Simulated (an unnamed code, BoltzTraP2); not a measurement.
# Band extrema and thermoelectric coefficients of K3SeCl (invented, antiperovskite type), part 2 of 3

How do electrons and holes move in K3SeCl (invented, antiperovskite type)? Find the band edges, their curvature and the transport coefficients against doping.

unnamed code; DFT PBE, scalar-relativistic, plane waves, PAW.

So far, gap on the ground-state mesh (eV): step 2 (a first look on a coarse mesh) 1.72; step 3 (relaxing cell and atoms, smearing width 0.02 eV) 1.83; step 4 (relaxing cell and atoms, k-mesh 6×6×6, smearing width 0.02 eV) 1.83. The relaxed cell has a = 6.194 Å (conventional setting).

## (5) Tighter thresholds

The runs that follow take small differences, which need a base closer to rest than an ordinary relaxation gives.

Contents of input.yaml:

```yaml
crystal:
  lattice:
    - [6.1942326876, 0.0, 0.0]
    - [0.0, 6.1942326876, 0.0]
    - [0.0, 0.0, 6.1942326876]
  atoms:
    - { symbol: Cl, position: [0.0, 0.0, 0.0] }
    - { symbol: Se, position: [0.5, 0.5, 0.5] }
    - { symbol: K, position: [0.5, 0.5, 0.0] }
    - { symbol: K, position: [0.5, 0.0, 0.5] }
    - { symbol: K, position: [0.0, 0.5, 0.5] }
kpoints:
  mp_grid: { grid: [6, 6, 6] }
hamiltonian:
  xc: pbe
scf:
  occupations: { method: fixed }
output:
  forces: true
  stress: true
  eigenvalues: true
  write_density: true
  write_potential: true
  elf: true
  volumetric_format: npy
relax:
  adjacent_minimum: "off"
  f_tol: 0.001
  max_steps: 60
  cell: { stress_tol: 0.01 }
```

On the command line:

```bash
> dft run input.yaml --threads 4 --pin off --max-ram 9216MiB --backend cpu --events-out ev --progress --plain --runs-dir out
```

Numbers of over 12 decimals in the logs are rounded to 6 here.

Log:

```text
[...]
Crystal: 5 atoms, lattice volume = 237.664 Å³
Basis set: ecut = 420 eV, 4697 PW (Γ), exchange–correlation on 90×90×90 points (8 copies of the dense FFT grid, shifted against one another)
Bands: 30, of which v1, the nominal top of the filled ones, is band 25 counted from 1 (24 counted from 0)
Symmetry: 48 space group operations
[...]
k-points: 20 of 216
[...]
SCF iter   1: F=—  HF=-11168.036475 eV  |F-HF|=—  |Δ(HF+E_count)|=         —  Δρ=8.46e-4  dr2=3.67e-3  ethr=1.77e-3  ⟨swp⟩=5.0  Hψ=2374  notcnv=0  defer=48
[...]
SCF iter   6: F=-11168.035455 eV  HF=-11168.035455 eV  |F-HF|=2.23e-7  |Δ(HF+E_count)|=   2.98e-6  Δρ=5.68e-6  dr2=9.24e-8  ethr=2.00e-10  ⟨swp⟩=12.7  Hψ=4825  notcnv=0
SCF 1 converged in 6 iterations: F = -11168.035455 eV  dr2 = 9.24e-8
[...]
relax step   1: F+E_penalty+E_count = -11168.03545489 eV  Δ(F+E_penalty+E_count) = +0.000e0 eV  max|allowed force component| = 3.065e-29 eV/Å  Δτ_max = 0.0000 Å  P = -0.019 GPa  Ω = 237.664 Å³  (6 SCF iters, dr2 threshold 1.00e-7 eV, accepted)
Crystal: 5 atoms, lattice volume = 237.540 Å³
[...]
SCF iter   5: F=-11168.035468 eV  HF=-11168.035468 eV  |F-HF|=7.64e-11  |Δ(HF+E_count)|=  8.62e-10  Δρ=4.41e-7  dr2=6.58e-10  ethr=1.72e-12  ⟨swp⟩=8.8  Hψ=3494  notcnv=0
SCF 2 converged in 5 iterations: F = -11168.035468 eV  dr2 = 6.58e-10
relax step   2: F+E_penalty+E_count = -11168.03546812 eV  Δ(F+E_penalty+E_count) = -1.323e-5 eV  max|allowed force component| = 4.654e-30 eV/Å  Δτ_max = 0.0000 Å  P = -0.013 GPa  Ω = 237.540 Å³  energy of the carried Pulay correction = +1.111e-6 eV  (5 SCF iters, dr2 threshold 8.58e-10 eV, accepted)
Crystal: 5 atoms, lattice volume = 237.261 Å³
[...]
SCF iter   6: F=-11168.035482 eV  HF=-11168.035482 eV  |F-HF|=4.62e-10  |Δ(HF+E_count)|=   2.01e-9  Δρ=2.28e-7  dr2=1.84e-10  ethr=1.00e-12  ⟨swp⟩=7.6  Hψ=3661  notcnv=0
SCF 3 converged in 6 iterations: F = -11168.035482 eV  dr2 = 1.84e-10
relax step   3: F+E_penalty+E_count = -11168.03548203 eV  Δ(F+E_penalty+E_count) = -1.391e-5 eV  max|allowed force component| = 7.382e-30 eV/Å  Δτ_max = 0.0000 Å  P = -0.000 GPa  Ω = 237.261 Å³  energy of the carried Pulay correction = +3.603e-6 eV  (6 SCF iters, dr2 threshold 4.11e-10 eV, accepted)
[...]
SCF iter   5: F=-11168.035480 eV  HF=-11168.035480 eV  |F-HF|=7.28e-12  |Δ(HF+E_count)|=  7.46e-11  Δρ=1.71e-8  dr2=1.21e-12  ethr=1.00e-12  ⟨swp⟩=10.8  Hψ=3717  notcnv=0
SCF 4 converged in 5 iterations: F = -11168.035480 eV  dr2 = 1.21e-12
relax step   4: F+E_penalty+E_count = -11168.03547988 eV  Δ(F+E_penalty+E_count) = +2.153e-6 eV  max|allowed force component| = 6.732e-30 eV/Å  Δτ_max = 0.0000 Å  P = -0.000 GPa  Ω = 237.261 Å³  stress off target by 3.40e-4 GPa  SCF on the basis re-selected at this cell (its energy is not comparable with the rows above)  (5 SCF iters)
[...]
SCF converged after 5 iterations
Free energy (F): -11168.035480 eV
[...]
Internal energy: -11168.035480 eV  (E = F + TS)
E sigma→0 (E₀):  -11168.035480 eV
Fermi energy:    1.152036 eV
[...]
--- Stress (GPa, compression-positive) ---
       -0.000340       0.000000      -0.000000
        0.000000      -0.000340       0.000000
       -0.000000       0.000000      -0.000340
  P = ⅓ Tr σ = -0.0003 GPa (-0.003 kbar)
--- Band table (eV; the first three rows and the last of 20) ---
  k-point 0: bands = [... 21 lower, -0.3028, 1.1520, 1.1520, 1.1520, 2.9820, 5.2959, 5.2959, 5.9966, ... 1 higher]
  k-point 1: bands = [... 21 lower, -0.3016, 0.9487, 1.1333, 1.1333, 3.2091, 5.3194, 5.4259, 6.0542, ... 1 higher]
  k-point 2: bands = [... 21 lower, -0.2990, 0.6045, 1.0966, 1.0966, 3.7484, 5.0763, 5.7800, 6.1926, ... 1 higher]
  k-point 19: bands = [... 21 lower, -0.3541, 0.3898, 0.3898, 0.3898, 5.8375, 5.9108, 5.9108, 5.9108, ... 1 higher]
--- Relaxed structure (3 steps of the walk, 3 accepted, 1 SCFs on fresh bases) ---
[...]
cell:  # Å, volume = 237.2614 Å³
    - [6.190737, 0, 0]
    - [0, 6.190737, 0]
    - [0, 0, 6.190737]
  atoms:
    - { symbol: Cl, position: [0, 0, 0] }
    - { symbol: Se, position: [0.5, 0.5, 0.5] }
    - { symbol: K, position: [0.5, 0.5, 0] }
    - { symbol: K, position: [0.5, 0, 0.5] }
    - { symbol: K, position: [0, 0.5, 0.5] }
```

The job ended after 6.7 s (4 threads of Intel Xeon Platinum 8488C (Sapphire Rapids), shared host; peak memory 0.65 GiB).

Little changed from the start: no atom moved by 0.005 Å and no cell edge by 0.1 %.

Numbers from this step:

* pressure: -3.40e-4 GPa
* volume per atom: 47.45 Å³

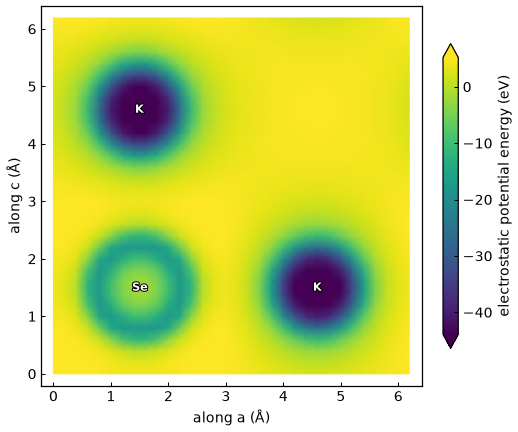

Electrostatic potential energy in the ac plane at fractional y = 0.500, with atoms of Se and K within 0.2 Å of it. With pseudopotentials it is smooth inside the atoms' cores, unlike the true potential. The map starts off the cell's origin, so that atoms lie inside it.

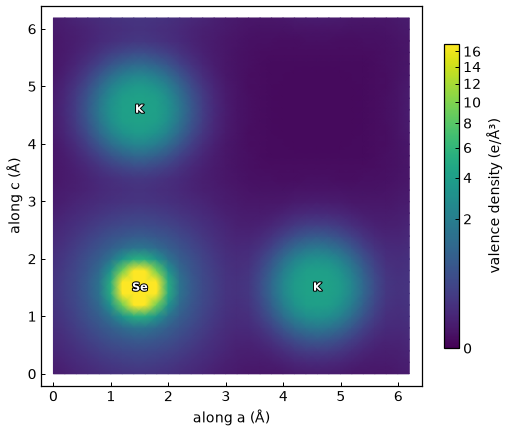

Valence density in the ac plane at fractional y = 0.500, with atoms of Se and K within 0.2 Å of it. It is the smooth field of the valence electrons, not physical close to the nuclei. The map starts off the cell's origin, so that atoms lie inside it. The colour scale is stretched toward low values.

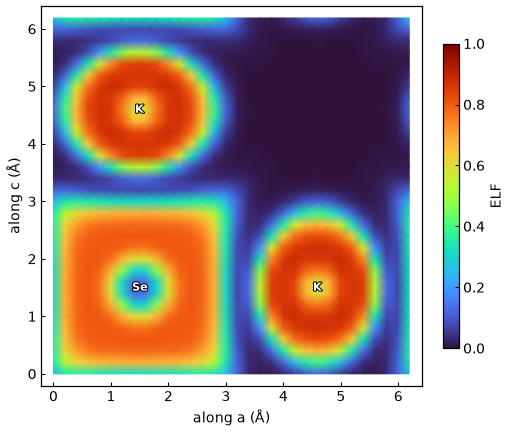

ELF in the ac plane at fractional y = 0.500, with atoms of Se and K within 0.2 Å of it. It is the smooth field of the valence electrons, not physical close to the nuclei. The map starts off the cell's origin, so that atoms lie inside it.

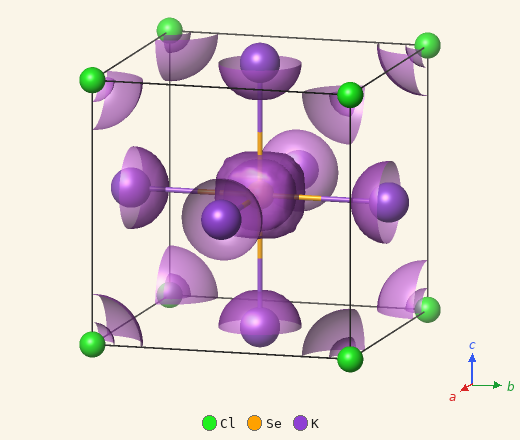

Surface of ELF = 0.8.

## (6) Bands over the whole zone

Transport needs the bands over the whole zone. They are solved at fixed density on 8×8×8 points, with empty bands.

Contents of input.yaml:

```yaml
crystal:
  lattice:
    - [6.1907372348, 0.0, 0.0]
    - [0.0, 6.1907372348, 0.0]
    - [0.0, 0.0, 6.1907372348]
  atoms:
    - { symbol: Cl, position: [0.0, 0.0, 0.0] }
    - { symbol: Se, position: [0.5, 0.5, 0.5] }
    - { symbol: K, position: [0.5, 0.5, 0.0] }
    - { symbol: K, position: [0.5, 0.0, 0.5] }
    - { symbol: K, position: [0.0, 0.5, 0.5] }
kpoints:
  mp_grid: { grid: [6, 6, 6] }
  band_path:
    path:
      - [[0.0, 0.0, 0.0], [0.0, 0.5, 0.0], [0.5, 0.5, 0.0], [0.0, 0.0, 0.0], [0.5, 0.5, 0.5], [0.0, 0.5, 0.0]]
      - [[0.5, 0.5, 0.5], [0.5, 0.5, 0.0]]
    npoints: 8
hamiltonian:
  xc: pbe
scf:
  occupations: { method: gaussian, width: 0.01 }
  n_extra_bands: 11
output:
  eigenvalues: true
  boltztrap: { nscf_kmesh: [8, 8, 8] }
checkpoint:
  read: start.run
  write: ck
  compress: false
  write_wavefunctions: false
  write_every: 100000
```

Log:

```text
Warning: checkpoint.read: basis.xc_grid differs: saved 2, current 1 (points along each axis for each point of the dense box; where the key is left out runs that use forces, runs that use the stress, dielectric runs by a finite field, finite-displacement phonons, runs of phonons.displacement_patterns under a GGA or a meta-GGA, phonons by method: dfpt, dielectric runs by the response, runs on support functions, runs on [...]
[...]
Crystal: 5 atoms, lattice volume = 237.261 Å³
Basis set: ecut = 420 eV, 4697 PW (Γ)
Bands: 36, of which v1, the nominal top of the filled ones, is band 25 counted from 1 (24 counted from 0)
Symmetry: 48 space group operations
[...]
k-points: 20 of 216
[...]
SCF iter   2: F=-11168.035587 eV  HF=-11168.035587 eV  |F-HF|=4.30e-9  |Δ(HF+E_count)|=   1.23e-6  Δρ=6.48e-7  dr2=4.75e-10  ethr=3.33e-12  ⟨swp⟩=6.2  Hψ=2663  notcnv=0
SCF 1 converged in 2 iterations: F = -11168.035587 eV  dr2 = 4.75e-10
[...]
NSCF: frozen V_eff on 50 k-points
[...]
SCF converged after 2 iterations
Free energy (F): -11168.035587 eV
[...]
Internal energy: -11168.035587 eV  (E = F + TS)
E sigma→0 (E₀):  -11168.035587 eV
Fermi energy:    2.066938 eV
[...]
--- Band table (eV; the first three rows and the last of 20) ---
  k-point 0: bands = [... 21 lower, -0.3028, 1.1521, 1.1521, 1.1521, 2.9818, 5.2955, 5.2955, 5.9966, ... 7 higher]
  k-point 1: bands = [... 21 lower, -0.3015, 0.9487, 1.1333, 1.1333, 3.2089, 5.3190, 5.4255, 6.0542, ... 7 higher]
  k-point 2: bands = [... 21 lower, -0.2990, 0.6045, 1.0966, 1.0966, 3.7481, 5.0760, 5.7796, 6.1926, ... 7 higher]
  k-point 19: bands = [... 21 lower, -0.3541, 0.3898, 0.3898, 0.3898, 5.8375, 5.9104, 5.9104, 5.9104, ... 7 higher]
```

It took 4.3 s on 4 threads; peak memory 0.64 GiB.

This step gave:

```yaml
free_energy: -11168.0356 eV
```

Electronic bands along the path, in eV, zero at the Fermi level of the run; v1 is the highest filled band, c1 the lowest empty one:

```csv
point,v4,v3,v2,v1,c1,c2,c3,c4
Γ,-2.37,-0.92,-0.92,-0.92,0.92,3.23,3.23,3.93
X,-2.37,-1.61,-0.99,-0.99,2.36,2.38,4.01,4.21
M,-2.37,-1.56,-1.56,-1.04,2.85,3.27,3.53,3.53
Γ,-2.37,-0.92,-0.92,-0.92,0.92,3.23,3.23,3.93
R,-2.42,-1.68,-1.68,-1.68,3.77,3.84,3.84,3.84
X,-2.37,-1.61,-0.99,-0.99,2.36,2.38,4.01,4.21
jump to R,-2.42,-1.68,-1.68,-1.68,3.77,3.84,3.84,3.84
M,-2.37,-1.56,-1.56,-1.04,2.85,3.27,3.53,3.53
```

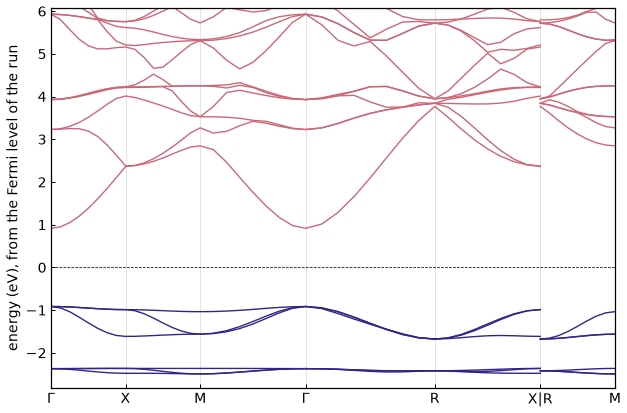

Electronic bands along the path; lines of filled and empty bands in two colours.

The path shows a direct gap of 1.83 eV (valence top at Γ, conduction bottom at Γ).

## (7) Effective masses

Central differences along 13 directions give the curvature at each extremum. Two step lengths are used, which the caption names.

input.yaml, the sections that differ from step 6:

```yaml
kpoints:
  mp_grid: { grid: [6, 6, 6] }
output:
  eigenvalues: true
  eigenstates:
    kpoints:
      - [0.0, 0.0, 0.0]
      - [0.007882291, 0.0, 0.0]
      - [0.0, 0.007882291, 0.0]
      - [0.0, 0.0, 0.007882291]
      - [0.005573622, 0.005573622, 0.0]
      - [0.005573622, -0.005573622, 0.0]
      - [0.005573622, 0.0, 0.005573622]
      - [0.005573622, 0.0, -0.005573622]
      [... 98 more points cut here ...]
# crystal, hamiltonian, scf, checkpoint: as in step 6
```

Log:

```text
[...]
Crystal: 5 atoms, lattice volume = 237.261 Å³
Basis set: ecut = 420 eV, 4697 PW (Γ)
Bands: 36, of which v1, the nominal top of the filled ones, is band 25 counted from 1 (24 counted from 0)
Symmetry: 48 space group operations
[...]
k-points: 20 of 216
[...]
SCF iter   2: F=-11168.035587 eV  HF=-11168.035587 eV  |F-HF|=4.30e-9  |Δ(HF+E_count)|=   1.23e-6  Δρ=6.48e-7  dr2=4.75e-10  ethr=3.33e-12  ⟨swp⟩=6.2  Hψ=2663  notcnv=0
SCF 1 converged in 2 iterations: F = -11168.035587 eV  dr2 = 4.75e-10
[...]
SCF converged after 2 iterations
Free energy (F): -11168.035587 eV
[...]
Internal energy: -11168.035587 eV  (E = F + TS)
E sigma→0 (E₀):  -11168.035587 eV
Fermi energy:    2.066938 eV
[...]
--- Band table (eV; the first three rows and the last of 20) ---
  k-point 0: bands = [... 21 lower, -0.3028, 1.1521, 1.1521, 1.1521, 2.9818, 5.2955, 5.2955, 5.9966, ... 7 higher]
  k-point 1: bands = [... 21 lower, -0.3015, 0.9487, 1.1333, 1.1333, 3.2089, 5.3190, 5.4255, 6.0542, ... 7 higher]
  k-point 2: bands = [... 21 lower, -0.2990, 0.6045, 1.0966, 1.0966, 3.7481, 5.0760, 5.7796, 6.1926, ... 7 higher]
  k-point 19: bands = [... 21 lower, -0.3541, 0.3898, 0.3898, 0.3898, 5.8375, 5.9104, 5.9104, 5.9104, ... 7 higher]
```

The job ended after 6.7 s (4 threads; peak memory 0.81 GiB; 26 s of CPU time).

This step gave:

```yaml
gap: 1.830 eV
least_direct_gap_at_the_extrema: 1.830 eV
```

Principal masses from central differences at 0.008 and 0.03 1/Å; none where several bands meet, where no mass tensor could be fitted or where the gap at the point is too small for a parabola. Band extrema:

```csv
band,point,k1,k2,k3,valleys in the zone,degeneracy,E - E_VBM (eV),direct gap there (eV),m1 (m_e),m2 (m_e),m3 (m_e),DOS mass of one valley (m_e),conductivity mass (m_e),non-parabolicity (1/eV)
conduction,Γ,0,0,0,1,1,1.83,1.83,0.435,0.435,0.435,0.435,0.435,-
valence,Γ,0,0,0,1,3,0,1.83,-,-,-,-,-,-
```

Cartesian directions of the cell. Directional masses, by row:

```csv
band,point,branch from the edge,offset from the edge (eV),m along 100 (m_e),m along 010 (m_e),m along 001 (m_e),m along 110 (m_e),m along 101 (m_e),m along 011 (m_e),m along 111 (m_e)
conduction,Γ,1,0,0.436,0.436,0.436,0.435,0.435,0.435,0.435
valence,Γ,1,0,5.3,5.3,5.3,5.29,5.29,5.29,1.41
valence,Γ,2,0,5.3,5.3,5.3,1.03,1.03,1.03,1.41
valence,Γ,3,0,0.454,0.454,0.454,0.707,0.707,0.707,0.866
```

The band alignment (eV, zero at the valence-band maximum):

```csv
,energy (eV)
conduction Γ,1.83
valence Γ,0.00
valence Γ,0.00
valence Γ,0.00
```

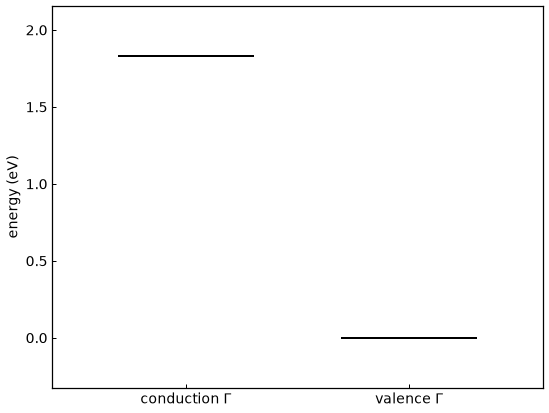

Band alignment.

The refined gap is 1.830 eV, within a few meV of the value on the ground-state mesh. The valence top is threefold here, which spin–orbit coupling would split.

[end of part 2 of 3]

[Launcher and loader lines and one remark on files are left out of these logs.]

[Logs are printed without paths, hosts, clocks, repeated set-up lines and the standing remarks that a program may print on its own settings, such as how far it seeks lower states.]

[Hosts, paths, dates, database ids (printed as entryN), source tags and the programs' standing remarks are cut or masked in the printed files.]
